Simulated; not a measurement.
# SVWN5/STO-3G run of F2 (fluorine)

Aim: the electronic atomisation energy of F2 (fluorine) at SVWN5/STO-3G, from 2 runs. 

The calculation is run with an electronic-structure code.

21 further runs of the same task are left out: 21 set aside as unsound or not needed.

## Step 1: Starting point

F2 has 2 atoms, charge 0, and is taken as a singlet. SMILES: `FF`. The coordinates come from a PBE0-D4/def2-TZVP relaxation.

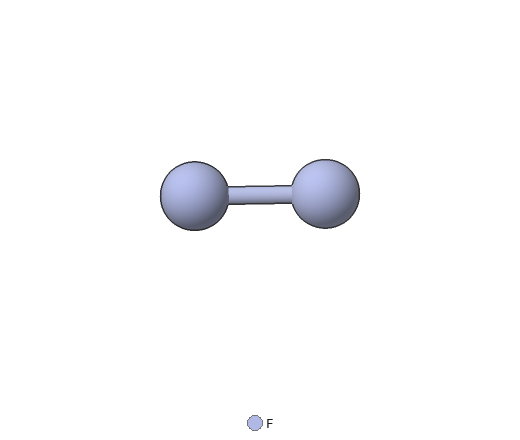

The structure, seen from a chosen angle (fluorine light blue).

## Step 2: A single-point energy at SVWN5/STO-3G

in.yaml reads:

```yaml
crystal:
  periodic: [false, false, false]
  atoms:
    - symbol: F
      position_ang: [-0.583900, 0.212400, -0.295000]
    - symbol: F
      position_ang: [0.583900, -0.212400, 0.295000]
basis:
  gaussian: {orbitals: STO-3G}
hamiltonian: {xc: {name: SVWN5}}
accuracy: high
```

Run with:

```bash
$ dft run in.yaml --threads 1 --pin off --max-ram 2610MiB --events-out events.jsonl --progress --plain --runs-dir runs
```

Standard output:

```text
Warning: RAYON_NUM_THREADS=1 ignored (pool sized by the plan → 1); use --threads N
Functional definition: SVWN5
  name "SVWN5"
  exchange = slater_x
  correlation = vwn5_c
149 factors; integrals over basis functions are off by at most 4.8e-8 eV
mean field evaluation 1: about -5316.0962 eV, gradient 6.0e0 eV
mean field evaluation 2: about -5316.2060 eV, gradient 2.2e0 eV
mean field evaluation 4: about -5316.2226 eV, gradient 1.0e-2 eV
mean field evaluation 8: about -5316.1932 eV, gradient 1.1e-4 eV
mean field -5316.19315629 eV, -195.3664950484 hartree, gradient 2.1e-8 eV, S^2 0.000000; 0 other end points of the search recorded, 0 dependent functions left out
reference -5316.19315664 eV, -195.3664950613 hartree; 9, 9 occupied and 1, 1 virtual orbitals, 149 factors
Total energy: -5316.19315664 eV, -195.3664950613 hartree
```

Run time: 0.22 s. Hardware: 1 thread of Arm Neoverse V2, shared host.

## Step 3: The F atom, same level

in.yaml reads:

```yaml
basis:
  gaussian: {orbitals: STO-3G}
crystal:
  periodic: [false, false, false]
  atoms:
    - symbol: F
      position_ang: [0.000000, 0.000000, 0.000000]
magnetization: {spin_polarized: true, initial_magnetization: 1}
hamiltonian: {xc: {name: SVWN5}}
accuracy: high
```

Run the same way, it converges to -97.58875 Eh (log not shown).

## Step 4: Outcome

At SVWN5/STO-3G:

```
                     quantity          value
       molecule: total energy  -195.36650 Eh
         F atom: total energy   -97.58875 Eh
                 F atom: ⟨S²⟩          0.750
electronic atomisation energy       5.143 eV
```

What this shows: Taking the molecule apart into free atoms costs 5.14 eV (119 kcal/mol), before zero-point energy and without spin-orbit coupling. In a minimal basis such a difference can be off by several eV, whatever the method.
